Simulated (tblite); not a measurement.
# HOF (hypofluorous acid) at GFN2-xTB (ALPB dmso)

Wanted: energy and forces of HOF (hypofluorous acid). The job is set up through an ASE script.

Program for the calculation: tblite 0.8.0.

7 further runs of the same task are left out: 7 set aside as unsound or not needed.

### 1 The molecule

The species is HOF (3 atoms), meant as a singlet with charge 0. As SMILES, `OF`. The O1–F2 distance was set to 1.940 Å, away from the relaxed value. At this shape a bond of the SMILES string is far longer than usual.

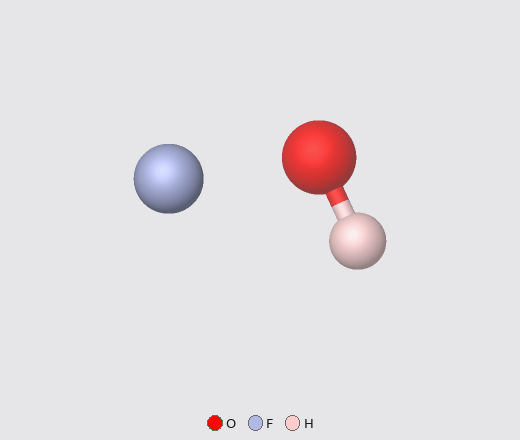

The structure, seen from a chosen angle (oxygen red, fluorine light blue, hydrogen pink).

### 2 Energy and gradient at GFN2-xTB (ALPB dmso)

Contents of molecule.xyz:

```xyz
3

O      0.414430    -0.197140     0.208800
F     -0.462493     1.507319    -0.090241
H     -0.202430    -0.823300    -0.203980
```

Contents of run.py:

```python
import json
import numpy as np
from ase.io import read
from tblite.ase import TBLite
from ase.units import kJ, mol as mol_
from ase.units import Debye

molecule = read("molecule.xyz")
start = molecule.get_positions()

molecule.calc = TBLite(method="GFN2-xTB", charge=0, solvation=("alpb", "dmso"), verbosity=0)
print(f"Potential energy: {molecule.get_potential_energy() / (kJ / mol_):.6f} kJ/mol")
print(f"Dipole: {np.linalg.norm(molecule.get_dipole_moment()) / Debye:.4f} D")
print("Charges:", np.round(molecule.get_charges(), 4))
print("Forces (eV/angstrom):")
for a, F in zip(molecule, molecule.get_forces()):
    print(f"{a.symbol:<2} {F[0]:11.6f} {F[1]:11.6f} {F[2]:11.6f}")
json.dump(dict(energy=molecule.get_potential_energy(), forces=molecule.get_forces().tolist(), dipole=molecule.get_dipole_moment().tolist(), charges=molecule.get_charges().tolist(),
               symbols=molecule.get_chemical_symbols(), start=start.tolist(), final=molecule.positions.tolist()), open("results.json", "w"))
```

Started as:

```bash
$ python run.py
```

The log of the run:

```text
Potential energy: -23988.526575 kJ/mol
Dipole: 3.0443 D
Charges: [-0.2994 -0.1394  0.4388]
Forces (eV/angstrom):
O    -1.317408    3.274569   -0.369532
F     1.594493   -3.348763    0.517041
H    -0.277085    0.074193   -0.147509
```

Run time: 1.4 s. Hardware: 1 thread of AMD EPYC, shared host.

### 3 Outcome

Level: GFN2-xTB (ALPB dmso).

| quantity | value |
| --- | --- |
| total energy | -9.13675 Eh |
| dipole moment | 3.04 D |
| largest force on an atom | 3.745 eV/Å |

What this shows: Mulliken charges run from -0.30 on O1 to +0.44 on H3.
